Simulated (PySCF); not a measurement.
```yaml
atoms:
  - { symbol: C, position_ang: [-1.1481, 1.3461, -1.9881] }
  - { symbol: Si, position_ang: [-0.8155, -0.2032, -0.9473] }
  - { symbol: C, position_ang: [-2.2475, -0.7801, 0.1568] }
  - { symbol: C, position_ang: [-1.5111, -1.3306, 1.3732] }
  - { symbol: C, position_ang: [-0.3347, -0.4052, 1.6733] }
  - { symbol: N, position_ang: [0.1995, 0.0715, 0.4106] }
  - { symbol: C, position_ang: [1.4891, 0.6541, 0.4668] }
  - { symbol: C, position_ang: [2.3333, 0.7315, -0.7622] }
  - { symbol: C, position_ang: [2.7163, -0.2110, 0.3402] }
  - { symbol: H, position_ang: [-1.5936, 2.1448, -1.4033] }
  - { symbol: H, position_ang: [-0.2256, 1.7245, -2.4145] }
  - { symbol: H, position_ang: [-1.8196, 1.1193, -2.8090] }
  - { symbol: H, position_ang: [-0.3457, -1.2922, -1.8336] }
  - { symbol: H, position_ang: [-2.8896, -1.5367, -0.2856] }
  - { symbol: H, position_ang: [-2.8844, 0.0537, 0.4503] }
  - { symbol: H, position_ang: [-2.1586, -1.4256, 2.2466] }
  - { symbol: H, position_ang: [-1.1232, -2.3209, 1.1295] }
  - { symbol: H, position_ang: [-0.6629, 0.4499, 2.2822] }
  - { symbol: H, position_ang: [0.4443, -0.9333, 2.2355] }
  - { symbol: H, position_ang: [1.5561, 1.4876, 1.1653] }
  - { symbol: H, position_ang: [1.9363, 0.3040, -1.6685] }
  - { symbol: H, position_ang: [2.9291, 1.6181, -0.9184] }
  - { symbol: H, position_ang: [2.5621, -1.2643, 0.1655] }
  - { symbol: H, position_ang: [3.5824, 0.0175, 0.9422] }
```

Geometry: GFN2-xTB.

Theory: PySCF 2.14.0, PBE0/pcSseg-1, SCF density, gas phase, non-relativistic.

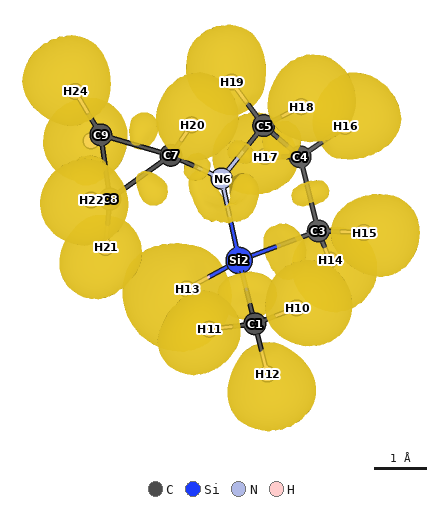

C7H15NSi. Isosurface of the electron localisation function at 0.85 (yellow), seen at a tilt. Core shells and regions of very low density are left out.

> What do the ELF domains correspond to?

At this value the surface marks out five regions between bonded C–C atoms (shared pairs), two regions between bonded C–N atoms (shared pairs), two regions between bonded C–Si atoms (shared pairs), one region between bonded N–Si atoms (shared pairs) and 15 regions around hydrogen nuclei.

Values along some short contacts:
C–N (1.42 Å): the ELF peaks at about 0.95 between the atoms: a shared electron pair. C–C (1.49 Å): the ELF peaks at about 0.90 between the atoms: localised, covalent bonding.

Timing: the PBE0/pcSseg-1 NMR shielding run behind this (24 atoms in its input) took 64 s of wall time on one thread of Arm Neoverse V2, with a peak memory of 1.1 GiB. The host was shared with other jobs, which can slow a run.
